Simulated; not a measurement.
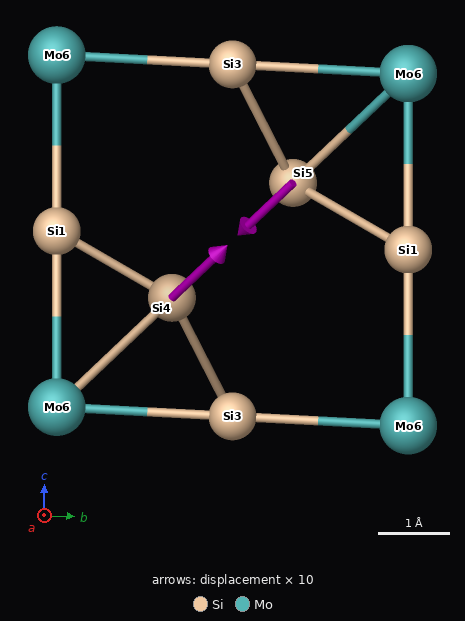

A relaxation of solid Si₅Mo (a generated structure, set up in R-3m). The starting structure is drawn; purple arrows show the displacements (the part carried along by the change of the cell is left out), magnified 10 times.

The picture is a ball-and-stick view of the cell of the calculation, seen along the a axis.

These are results of DFT PBE, scalar-relativistic, plane waves, PAW, not measurements.

Input file:
```yaml
crystal:
  lattice:
    - [3.5971979622, 2.0768432118, 2.7187471685]
    - [-3.5971979622, 2.0768432118, 2.7187471685]
    - [0.0, -4.1536864236, 2.7187471685]
  atoms:
    - { symbol: Si, position: [0.0, 0.0, 0.5] }
    - { symbol: Si, position: [0.5, 0.0, 0.0] }
    - { symbol: Si, position: [0.0, 0.5, 0.0] }
    - { symbol: Si, position: [0.3277159709, 0.3277159709, 0.3277159709] }
    - { symbol: Si, position: [0.6722840291, 0.6722840291, 0.6722840291] }
    - { symbol: Mo, position: [0.0, 0.0, 0.0] }
basis:
  ecutwfc: 420
kpoints:
  mp_grid: { grid: [12, 12, 12] }
hamiltonian:
  xc: pbe
scf:
  occupations: { method: gaussian, width: 0.1 }
output:
  forces: true
  stress: true
  eigenvalues: true
relax:
  adjacent_minimum: "off"
  f_tol: 0.01
  max_steps: 80
  cell: { stress_tol: 0.05 }
```

Command:
```bash
dft run input.yaml --threads 1 --pin off --max-ram 2560MiB --backend cpu --events-out ev --progress --plain --runs-dir out
```

### Atoms of which element are displaced furthest, and by how much?

Silicon: up to 0.13 Å, against 0.00 Å for molybdenum.

### What happened in the run?

Over 11 accepted moves (12 points after the start) the energy falls by 61.0 meV per atom. The largest force component goes from 0.061 to 0.0049 eV/Å. The pressure goes from −0.12 to 0.00 GPa. The SCF was repeated once at an unchanged geometry on a basis and grid sized afresh for the cell, which shifted the energy by 0.2 meV per atom at most. The largest moves relative to the cell, 0.13 Å, are those of Si4 and Si5. Si5 goes along [−1 −1 −1]. Mo stays in place. The volume changes by −4.8 %, with a = b = c 4.964 → 4.955 Å (−0.2 %), α 92.9° → 99.5°, β 92.9° → 99.5°, γ 92.9° → 99.5°. Near-neighbour distances that change, for instance: Si4–Si5 2.810 → 2.164 Å, Si4–Mo6 2.673 → 2.433 Å, Si1–Si4 2.457 → 2.521 Å, Si1–Mo6 2.482 → 2.478 Å. New near contacts form: Si4–Si5 (2.81 → 2.16 Å). Bond angles that change, for instance: Si4–Si2–Mo6 65.5° → 58.2°, Si4–Si2–Mo6 114.5° → 121.8°, Si1–Si5–Si2 94.1° → 97.2°. The space group stays R-3m (No. 166).

Run time: the PBE cell relaxation behind this (6 atoms in its input) took 6.4 min (wall time) on one thread of Intel Xeon at 2.7 GHz, with a peak memory of 0.74 GiB. The host was shared, so the time is rough. The program was a development build.
